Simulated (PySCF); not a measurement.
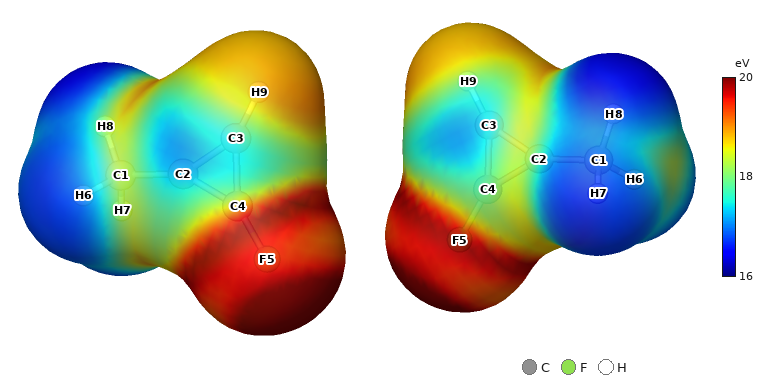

C4H4F, charge +1, SMILES `Cc1[cH+]c1F`. Average local ionisation energy on the surface of electron density 0.001 a.u. (back view left, front view right).

Computed with PySCF, TPSS/def2-SVP, geometry: GFN2-xTB. No frequency check shows the geometry to be a minimum.

Locate the minima of the map.

The lowest value is 16.4 eV, 1.3 Å from H8. Further minima include 17.1 eV, over C3, off the plane of its three bonds (1.9 Å), and at like points elsewhere. For comparison, the highest occupied orbital lies at −14.5 eV.

What volume does the surface enclose?

About 84 Å³.

Cost of the run: 22 s on 1 thread of Intel(R) Xeon(R) Platinum 8259CL CPU @ 2.50GHz (Skylake/Cascade Lake) (shared host), peak memory 0.42 GiB.
